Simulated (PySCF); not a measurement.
# CH11NSi3: NMR shifts, electronic excitations and K edges in gas and solvents

Aim: compute the NMR shifts, electronic excitations and K edges of CH11NSi3 (`N[Si@@H]([SiH3])C[SiH3]`), and see what a dielectric continuum does where one was used.

Programs: PySCF 2.14.0, with density-fitted response routines of our own. Each step states its level of theory. These are calculated values for one molecule, in the gas phase or a continuum, unless marked as measured. Atoms are numbered from 0 throughout.

### Step 1. The starting structure

16 atoms, charge 0, multiplicity 1; geometry from: GFN2-xTB.

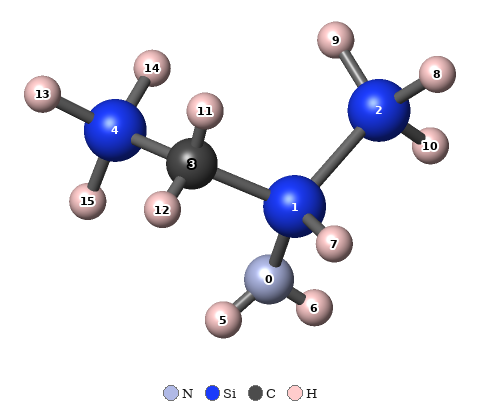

As it starts; nitrogen light blue, silicon blue, carbon dark grey, hydrogen pink, atoms numbered.

### Step 2. Geometry optimisation at PBE0-D3(BJ)/def2-SVP

What the job is given:

```
{"job": {"xc": "PBE0", "basis": "def2-SVP", "d3": "d3bj", "grid": 1, "kind": "geom"}, "charge": 0, "multiplicity": 1}
N      0.814000    -1.684583    -0.515081
Si     0.689702    -0.462534     0.700917
Si     1.962605     1.331785     0.017757
C     -1.173719    -0.094741     0.855738
Si    -2.113387     0.222374    -0.760212
H      0.180328    -2.467677    -0.493989
H      1.725115    -1.994412    -0.810149
H      1.105740    -0.953178     2.042953
H      2.512131     2.067948     1.163121
H      1.243195     2.328597    -0.780357
H      3.128240     0.933992    -0.780869
H     -1.289057     0.775146     1.503473
H     -1.655654    -0.919377     1.382582
H     -3.504849     0.574221    -0.446012
H     -1.504155     1.332553    -1.495979
H     -2.127834    -0.981172    -1.595306
```

The log of the run:

```text
step   0  E = -967.15253023  max force = 0.021765
step   1  E = -967.15741689  max force = 0.004725
step   2  E = -967.15765776  max force = 0.002344
step   3  E = -967.15782803  max force = 0.000956
step   4  E = -967.15797601  max force = 0.002427
step   5  E = -967.15817063  max force = 0.003216
step   6  E = -967.15824972  max force = 0.001810
step   7  E = -967.15829712  max force = 0.000587
step   8  E = -967.15830864  max force = 0.000711
step   9  E = -967.15833113  max force = 0.000874
step  10  E = -967.15833770  max force = 0.000648
step  11  E = -967.15834547  max force = 0.000371
optimisation converged
```

It took 1.9 min on 1 thread, shared host.

Along the way:

```tsv
step	energy from step 0 (eV)	largest force component (eV/Å)
0	0.0000	1.1192
1	-0.1330	0.2430
2	-0.1395	0.1205
3	-0.1442	0.0492
4	-0.1482	0.1248
5	-0.1535	0.1654
6	-0.1556	0.0931
7	-0.1569	0.0302
8	-0.1572	0.0366
9	-0.1579	0.0449
10	-0.1580	0.0333
11	-0.1582	0.0191
```

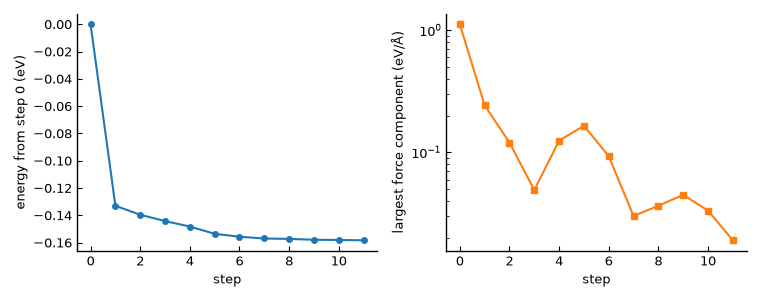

Energy and largest force along the relaxation.

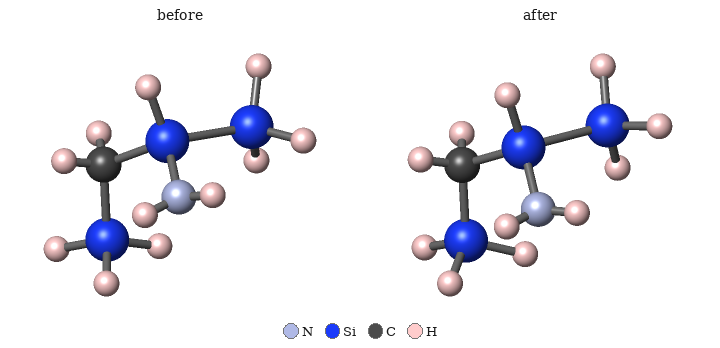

Before and after, at one scale.

Distances of close pairs at the start and the end, largest changes first:

```tsv
bond	before (Å)	after (Å)	change (Å)
Si1–Si2	2.304	2.347	+0.044
Si2–H9	1.466	1.496	+0.031
Si2–H10	1.468	1.498	+0.030
Si2–H8	1.468	1.498	+0.029
Si4–H14	1.465	1.494	+0.029
Si4–H15	1.465	1.494	+0.029
Si4–H13	1.469	1.498	+0.029
Si1–C3	1.906	1.883	-0.023
```

The end geometry stands in the next job.

```tsv
at the end point	value
point group (found at 0.08 Å tolerance)	C1
rotational constants (GHz, main isotopes)	3.044, 1.340, 1.163
dipole moment (D)	1.60
```

### Step 3. NMR shieldings: PBE0/pcSseg-1 in acetone

What the job is given:

```
{"job": {"kind": "nmr", "xc": "PBE0", "basis": "pcSseg-1", "solvent": "acetone", "pop": true}, "charge": 0, "multiplicity": 1}
N      0.525334    -1.662196    -0.797103
Si     0.468104    -0.601252     0.584533
Si     1.800624     1.259407     0.063674
C     -1.327975    -0.093206     0.830873
Si    -2.244753     0.163892    -0.796124
H     -0.007113    -2.526945    -0.779606
H      1.412548    -1.812669    -1.265346
H      0.982769    -1.198989     1.867150
H      2.034021     2.082067     1.293079
H      1.150129     2.128193    -0.966168
H      3.133920     0.827711    -0.466016
H     -1.369722     0.831699     1.431200
H     -1.858329    -0.865363     1.415045
H     -3.550476     0.853360    -0.544729
H     -1.450359     1.009812    -1.736716
H     -2.541301    -1.147423    -1.447270
```

Method: GIAO PBE0/pcSseg-1 NMR shielding, non-relativistic, IEF-PCM acetone.

The log of the run:

```text
coarse grid: 13840 points
cycle   1  E = -967.3765361443  dE = -8.612e-02  |g| = 4.812e-01  |ddm| = 3.441e+00
cycle   2  E = -967.3401765461  dE =  3.636e-02  |g| = 6.183e-01  |ddm| = 9.582e-01
cycle   3  E = -967.4285888686  dE = -8.841e-02  |g| = 4.498e-02  |ddm| = 6.017e-01
cycle   4  E = -967.4289200321  dE = -3.312e-04  |g| = 2.211e-02  |ddm| = 5.638e-02
cycle   5  E = -967.4290297528  dE = -1.097e-04  |g| = 5.035e-03  |ddm| = 2.202e-02
cycle   6  E = -967.4290360213  dE = -6.269e-06  |g| = 6.940e-04  |ddm| = 5.886e-03
final grid: 117072 points
cycle   7  E = -967.4525811267  dE = -1.792e-05  |g| = 6.561e-03  |ddm| = 1.895e-02
cycle   8  E = -967.4525731874  dE =  7.939e-06  |g| = 8.822e-03  |ddm| = 1.370e-02
cycle   9  E = -967.4525910341  dE = -1.785e-05  |g| = 3.996e-04  |ddm| = 7.558e-03
cycle  10  E = -967.4525910535  dE = -1.940e-08  |g| = 1.921e-04  |ddm| = 5.004e-04
cycle  11  E = -967.4525910621  dE = -8.668e-09  |g| = 4.060e-05  |ddm| = 1.973e-04
cycle  12  E = -967.4525910625  dE = -3.831e-10  |g| = 8.262e-06  |ddm| = 5.649e-05
converged SCF energy = -967.4525910625

GIAO shielding tensors (ppm)
atom      isotropic    diamagn.    paramagn.     s11        s22        s33       span
  0 N      252.266     318.759     -66.492    220.736    256.186    279.876     59.140
  1 Si     374.992     880.402    -505.410    337.828    362.138    425.011     87.183
  2 Si     461.129     881.046    -419.917    450.196    461.982    471.209     21.013
  3 C      194.939     259.358     -64.419    184.484    196.668    203.664     19.180
  4 Si     421.823     879.303    -457.479    398.919    404.012    462.540     63.621
  5 H       30.681      30.897      -0.216     23.223     27.038     41.782     18.558
  6 H       30.693      30.953      -0.260     22.755     26.950     42.374     19.620
  7 H       25.944      29.608      -3.664     22.805     23.733     31.295      8.489
  8 H       28.025      29.229      -1.203     24.855     25.729     33.492      8.638
  9 H       27.789      29.882      -2.093     24.157     27.010     32.199      8.041
 10 H       27.906      29.189      -1.282     24.533     25.857     33.329      8.796
 11 H       31.285      32.091      -0.806     26.420     28.411     39.026     12.606
 12 H       30.575      30.648      -0.073     25.746     27.642     38.336     12.590
 13 H       27.352      28.172      -0.820     23.965     24.874     33.216      9.251
 14 H       27.286      29.553      -2.267     23.456     26.973     31.429      7.973
 15 H       27.328      29.120      -1.792     23.617     26.118     32.248      8.631
```

Run time: 26 s. Hardware: 1 thread, shared host.

The references, computed at this level on geometries of the same kind, shield at (ppm): 1H TMS 31.24, 13C TMS 185.4, 29Si TMS 351.8, 15N NH3 268.4. Their shielding less the atom's gives the shift. The references are single molecules in the same continuum, so shifts against H2O, NH3, PH3, H3PO4 or CFCl3 are not on the usual liquid scales and can be off by tens of ppm. Atoms listed in one row are averaged.

```tsv
atoms	environment	σ (ppm)	δ (ppm)
C3	sp3 CH2 bonded to 2 Si	194.9	-9.5
H7	hydrogen on a silicon bonded to C, N, Si	25.94	5.30
H13, H14, H15	hydrogen on a silicon bonded to C	27.32	3.92
H8, H9, H10	hydrogen on a silicon bonded to Si	27.91	3.33
H12	hydrogen on an sp3 CH2 bonded to 2 Si	30.57	0.67
H5, H6	hydrogen on a nitrogen bonded to Si	30.69	0.55
H11	hydrogen on an sp3 CH2 bonded to 2 Si	31.29	-0.04
N0	nitrogen bonded to Si, 2 H	252.3	16.2
Si1	silicon bonded to C, N, Si, H	375.0	-23.2
Si4	silicon bonded to C, 3 H	421.8	-70.0
Si2	silicon bonded to Si, 3 H	461.1	-109.3
```

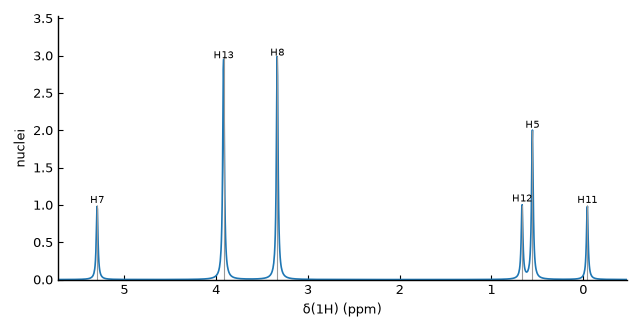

1H lines at the computed shifts, without couplings. Lines are broadened to a width of 0.02 ppm (Lorentzian).

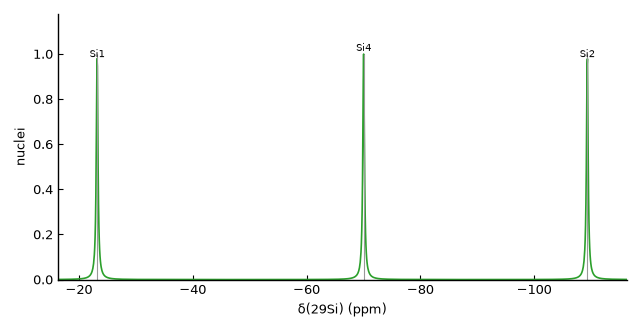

29Si lines at the computed shifts, without couplings. Lines are broadened to a width of 0.34 ppm (Lorentzian).

The run also stored atomic charges by several schemes (e):

```tsv
atoms	Mulliken	IAO	Hirshfeld	ESP fit
N0	-0.67	-0.84	-0.31	-1.14
Si1	0.62	0.78	0.31	0.74
Si2	0.19	0.24	0.20	0.10
C3	-0.86	-0.84	-0.25	-0.47
Si4	0.50	0.60	0.29	0.50
```

IAO charges:

N0 -0.84; Si1 0.78; Si2 0.24; C3 -0.84; Si4 0.60; H5 0.27; H6 0.27; H7 -0.16; H8 -0.10; H9 -0.10; H10 -0.10; H11 0.17; H12 0.17; H13 -0.13; H14 -0.12; H15 -0.12

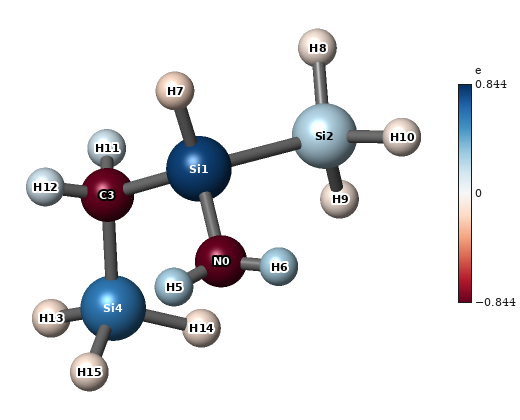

IAO charges, as colours on the atoms.

Mayer bond orders: N0–Si1 0.99, Si1–Si2 0.94, Si1–C3 0.90, C3–Si4 0.92.

### Step 4. NMR shieldings: PBE0/pcSseg-1 in cyclohexane

Settings changed since step 3:

```diff
@@ -1,2 +1,2 @@
-{"job": {"kind": "nmr", "xc": "PBE0", "basis": "pcSseg-1", "solvent": "acetone", "pop": true}, "charge": 0, "multiplicity": 1}
+{"job": {"kind": "nmr", "xc": "PBE0", "basis": "pcSseg-1", "solvent": "cyclohexane", "pop": false}, "charge": 0, "multiplicity": 1}
 N      0.525334    -1.662196    -0.797103
```

Level: GIAO PBE0/pcSseg-1 NMR shielding, non-relativistic, IEF-PCM cyclohexane.

The log of the run:

```text
coarse grid: 13840 points
cycle   1  E = -967.3724407293  dE = -8.230e-02  |g| = 4.855e-01  |ddm| = 3.442e+00
cycle   2  E = -967.3338129680  dE =  3.863e-02  |g| = 6.283e-01  |ddm| = 9.661e-01
cycle   3  E = -967.4252410624  dE = -9.143e-02  |g| = 4.824e-02  |ddm| = 6.274e-01
cycle   4  E = -967.4256608794  dE = -4.198e-04  |g| = 2.206e-02  |ddm| = 6.322e-02
cycle   5  E = -967.4257690735  dE = -1.082e-04  |g| = 5.515e-03  |ddm| = 2.262e-02
cycle   6  E = -967.4257768094  dE = -7.736e-06  |g| = 8.062e-04  |ddm| = 6.520e-03
final grid: 117072 points
cycle   7  E = -967.4493551527  dE = -1.747e-05  |g| = 6.654e-03  |ddm| = 1.899e-02
cycle   8  E = -967.4493464383  dE =  8.714e-06  |g| = 9.037e-03  |ddm| = 1.426e-02
cycle   9  E = -967.4493653945  dE = -1.896e-05  |g| = 4.022e-04  |ddm| = 8.029e-03
cycle  10  E = -967.4493654142  dE = -1.973e-08  |g| = 1.945e-04  |ddm| = 5.060e-04
cycle  11  E = -967.4493654232  dE = -8.947e-09  |g| = 3.871e-05  |ddm| = 2.035e-04
cycle  12  E = -967.4493654235  dE = -3.356e-10  |g| = 8.802e-06  |ddm| = 4.933e-05
converged SCF energy = -967.4493654235

GIAO shielding tensors (ppm)
atom      isotropic    diamagn.    paramagn.     s11        s22        s33       span
  0 N      251.371     318.288     -66.917    219.485    254.468    280.160     60.674
  1 Si     375.387     880.476    -505.089    338.534    362.475    425.152     86.617
  2 Si     461.216     881.020    -419.804    450.810    461.500    471.338     20.529
  3 C      194.665     259.250     -64.585    184.309    196.237    203.449     19.140
  4 Si     422.242     879.271    -457.029    399.795    405.426    461.504     61.709
  5 H       30.984      31.141      -0.156     23.510     27.550     41.893     18.382
  6 H       30.943      31.197      -0.254     23.028     27.372     42.428     19.401
  7 H       25.888      29.519      -3.631     22.744     23.694     31.225      8.482
  8 H       27.992      29.151      -1.159     24.801     25.689     33.485      8.684
  9 H       27.702      29.739      -2.037     24.029     26.904     32.172      8.143
 10 H       27.904      29.148      -1.244     24.518     25.860     33.334      8.817
 11 H       31.413      32.254      -0.842     26.590     28.575     39.073     12.483
 12 H       30.730      30.831      -0.101     25.963     27.832     38.395     12.432
 13 H       27.303      28.087      -0.784     23.896     24.834     33.177      9.281
 14 H       27.188      29.369      -2.181     23.321     26.879     31.364      8.043
 15 H       27.311      29.049      -1.738     23.582     26.115     32.236      8.654
```

It took 23 s on 1 thread, shared host.

In short: δ C3 -9.8, N0 15.5, Si1 -23.4, Si4 -70.3, H7 5.37, H13 3.99 ppm (means over like atoms).

### Step 5. Excited states and response: PBE0/def2-SVPD

Settings changed since step 4:

```diff
@@ -1,2 +1,2 @@
-{"job": {"kind": "nmr", "xc": "PBE0", "basis": "pcSseg-1", "solvent": "cyclohexane", "pop": false}, "charge": 0, "multiplicity": 1}
+{"job": {"kind": "uv", "xc": "PBE0", "basis": "def2-SVPD", "dynamic": true, "nstates": 6, "ntriplets": 0}, "charge": 0, "multiplicity": 1}
 N      0.525334    -1.662196    -0.797103
```

Method: TDDFT PBE0/def2-SVPD, vertical, gas phase, core orbitals frozen in the response.

The log of the run:

```text
coarse grid: 13840 points
cycle   1  E = -966.9933812536  dE = -1.073e-01  |g| = 4.660e-01  |ddm| = 4.450e+00
cycle   2  E = -966.9512742603  dE =  4.211e-02  |g| = 6.194e-01  |ddm| = 1.243e+00
cycle   3  E = -967.0443354972  dE = -9.306e-02  |g| = 5.142e-02  |ddm| = 6.669e-01
cycle   4  E = -967.0449198185  dE = -5.843e-04  |g| = 2.435e-02  |ddm| = 1.024e-01
cycle   5  E = -967.0450663748  dE = -1.466e-04  |g| = 5.107e-03  |ddm| = 3.131e-02
cycle   6  E = -967.0450743933  dE = -8.018e-06  |g| = 1.099e-03  |ddm| = 1.166e-02
final grid: 117072 points
cycle   7  E = -967.1595205666  dE = -2.334e-05  |g| = 6.598e-03  |ddm| = 6.180e-02
cycle   8  E = -967.1595097959  dE =  1.077e-05  |g| = 9.358e-03  |ddm| = 1.841e-02
cycle   9  E = -967.1595318612  dE = -2.207e-05  |g| = 3.192e-04  |ddm| = 1.024e-02
cycle  10  E = -967.1595318786  dE = -1.737e-08  |g| = 2.087e-04  |ddm| = 6.391e-04
cycle  11  E = -967.1595318896  dE = -1.099e-08  |g| = 2.443e-05  |ddm| = 2.607e-04
cycle  12  E = -967.1595318898  dE = -2.105e-10  |g| = 7.531e-06  |ddm| = 6.143e-05
converged SCF energy = -967.1595318898

Static polarisability (au): isotropic 106.995, principal 96.791 103.255 120.939

Singlet excitations
state   eV       nm        f      main configurations
  1   6.0218    205.9   0.00595   H->L 0.96
  2   6.3969    193.8   0.00718   H->L+1 0.95
  3   6.9052    179.6   0.03372   H-1->L 0.82, H-1->L+1 0.10
  4   6.9524    178.3   0.00807   H->L+2 0.85
  5   7.0825    175.1   0.03575   H-1->L+1 0.82, H-1->L 0.09
  6   7.2720    170.5   0.06514   H->L+3 0.87
```

Wall time 36 s (1 thread, shared host).

The orbitals next to the gap, with their largest atomic shares:

```tsv
orbital	eV	atoms
HOMO−3	-9.20	Si4 31 %, H14 23 %, C3 16 %
HOMO−2	-8.68	C3 22 %, Si4 20 %, H13 16 %
HOMO−1	-8.09	Si2 26 %, Si1 24 %, C3 14 %
HOMO	-7.42	N0 48 %, Si1 17 %, H7 12 %
LUMO	-0.02	Si1 23 %, Si2 16 %, N0 10 %
LUMO+1	0.11	Si2 22 %, Si1 18 %, C3 11 %
LUMO+2	0.57	Si2 35 %, H9 15 %, Si1 12 %
```

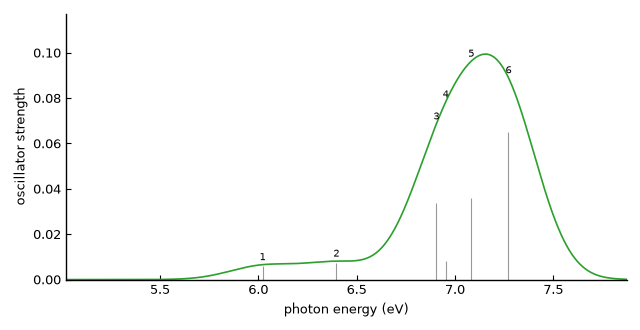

Absorption spectrum from the 6 singlet states computed; above the last one it falls off for lack of states. Lines are broadened to a width of 0.40 eV (Gaussian).

Further results of this job:

```tsv
property	computed
dipole moment (D)	1.43
polarisability (Å³)	15.86
HOMO–LUMO gap (eV)	7.40
−ε(HOMO) (eV)	7.42
C6 with itself (au)	3908
```

### Step 6. Ultraviolet spectrum: PBE0/def2-SVPD in acetone

Settings changed since step 5:

```diff
@@ -1,2 +1,2 @@
-{"job": {"kind": "uv", "xc": "PBE0", "basis": "def2-SVPD", "dynamic": true, "nstates": 6, "ntriplets": 0}, "charge": 0, "multiplicity": 1}
+{"job": {"kind": "uv", "xc": "PBE0", "basis": "def2-SVPD", "solvent": "acetone", "nstates": 6, "ntriplets": 0}, "charge": 0, "multiplicity": 1}
 N      0.525334    -1.662196    -0.797103
```

Method: TDDFT PBE0/def2-SVPD, vertical, IEF-PCM acetone (non-equilibrium linear response), core orbitals frozen in the response.

The log of the run:

```text
coarse grid: 13840 points
cycle   1  E = -967.0003720320  dE = -1.138e-01  |g| = 4.582e-01  |ddm| = 4.453e+00
cycle   2  E = -966.9623208160  dE =  3.805e-02  |g| = 6.003e-01  |ddm| = 1.501e+00
cycle   3  E = -967.0497472707  dE = -8.743e-02  |g| = 4.554e-02  |ddm| = 7.415e-01
cycle   4  E = -967.0501110762  dE = -3.638e-04  |g| = 2.547e-02  |ddm| = 9.822e-02
cycle   5  E = -967.0502719343  dE = -1.609e-04  |g| = 3.525e-03  |ddm| = 3.046e-02
cycle   6  E = -967.0502755679  dE = -3.634e-06  |g| = 8.512e-04  |ddm| = 1.112e-02
final grid: 117072 points
cycle   7  E = -967.1646753632  dE = -2.480e-05  |g| = 6.357e-03  |ddm| = 6.180e-02
cycle   8  E = -967.1646667047  dE =  8.658e-06  |g| = 8.818e-03  |ddm| = 1.952e-02
cycle   9  E = -967.1646856690  dE = -1.896e-05  |g| = 3.292e-04  |ddm| = 1.007e-02
cycle  10  E = -967.1646856883  dE = -1.931e-08  |g| = 2.167e-04  |ddm| = 8.709e-04
cycle  11  E = -967.1646857003  dE = -1.198e-08  |g| = 2.557e-05  |ddm| = 3.125e-04
cycle  12  E = -967.1646857005  dE = -2.351e-10  |g| = 6.477e-06  |ddm| = 7.483e-05
converged SCF energy = -967.1646857005

Static polarisability (au): isotropic 147.356, principal 137.560 145.971 158.537

Singlet excitations
state   eV       nm        f      main configurations
  1   6.0739    204.1   0.00652   H->L 0.97
  2   6.3894    194.0   0.01345   H->L+1 0.96
  3   6.8924    179.9   0.02850   H->L+2 0.82
  4   6.9468    178.5   0.05159   H-1->L 0.78, H-1->L+1 0.09
  5   7.0924    174.8   0.03948   H-1->L+1 0.79, H-1->L 0.11
  6   7.1794    172.7   0.08995   H->L+3 0.85
```

Wall time 32 s (1 thread, shared host).

In short: HOMO -7.26 eV, LUMO 0.19 eV; lowest singlet 6.07 eV.

### Step 7. TDDFT and polarisability: PBE0/def2-SVPD in cyclohexane

Settings changed since step 6:

```diff
@@ -1,2 +1,2 @@
-{"job": {"kind": "uv", "xc": "PBE0", "basis": "def2-SVPD", "solvent": "acetone", "nstates": 6, "ntriplets": 0}, "charge": 0, "multiplicity": 1}
+{"job": {"kind": "uv", "xc": "PBE0", "basis": "def2-SVPD", "solvent": "cyclohexane", "nstates": 6, "ntriplets": 0}, "charge": 0, "multiplicity": 1}
 N      0.525334    -1.662196    -0.797103
```

Method: TDDFT PBE0/def2-SVPD, vertical, IEF-PCM cyclohexane (non-equilibrium linear response), core orbitals frozen in the response.

The log of the run:

```text
coarse grid: 13840 points
cycle   1  E = -966.9962668944  dE = -1.099e-01  |g| = 4.626e-01  |ddm| = 4.451e+00
cycle   2  E = -966.9557714089  dE =  4.050e-02  |g| = 6.113e-01  |ddm| = 1.327e+00
cycle   3  E = -967.0464653300  dE = -9.069e-02  |g| = 4.854e-02  |ddm| = 6.879e-01
cycle   4  E = -967.0469339673  dE = -4.686e-04  |g| = 2.481e-02  |ddm| = 9.546e-02
cycle   5  E = -967.0470860498  dE = -1.521e-04  |g| = 4.325e-03  |ddm| = 3.043e-02
cycle   6  E = -967.0470916579  dE = -5.608e-06  |g| = 9.735e-04  |ddm| = 1.098e-02
final grid: 117072 points
cycle   7  E = -967.1615213154  dE = -2.393e-05  |g| = 6.484e-03  |ddm| = 6.177e-02
cycle   8  E = -967.1615115296  dE =  9.786e-06  |g| = 9.110e-03  |ddm| = 1.847e-02
cycle   9  E = -967.1615321126  dE = -2.058e-05  |g| = 3.235e-04  |ddm| = 1.002e-02
cycle  10  E = -967.1615321311  dE = -1.850e-08  |g| = 2.065e-04  |ddm| = 6.872e-04
cycle  11  E = -967.1615321419  dE = -1.077e-08  |g| = 2.482e-05  |ddm| = 2.658e-04
cycle  12  E = -967.1615321421  dE = -2.217e-10  |g| = 6.827e-06  |ddm| = 6.223e-05
converged SCF energy = -967.1615321421

Static polarisability (au): isotropic 121.254, principal 110.407 117.776 135.580

Singlet excitations
state   eV       nm        f      main configurations
  1   6.0317    205.6   0.00747   H->L 0.96
  2   6.3743    194.5   0.01240   H->L+1 0.95
  3   6.9012    179.7   0.05484   H->L+2 0.44, H-1->L 0.41, H-1->L+1 0.08
  4   6.9302    178.9   0.02184   H->L+2 0.45, H-1->L 0.41
  5   7.0704    175.4   0.05048   H-1->L+1 0.79, H-1->L 0.14
  6   7.2138    171.9   0.10097   H->L+3 0.88
```

Wall time 32 s (1 thread, shared host).

This run: HOMO -7.33 eV, LUMO 0.09 eV; lowest singlet 6.03 eV.

(Continued in part 2 of 2.)
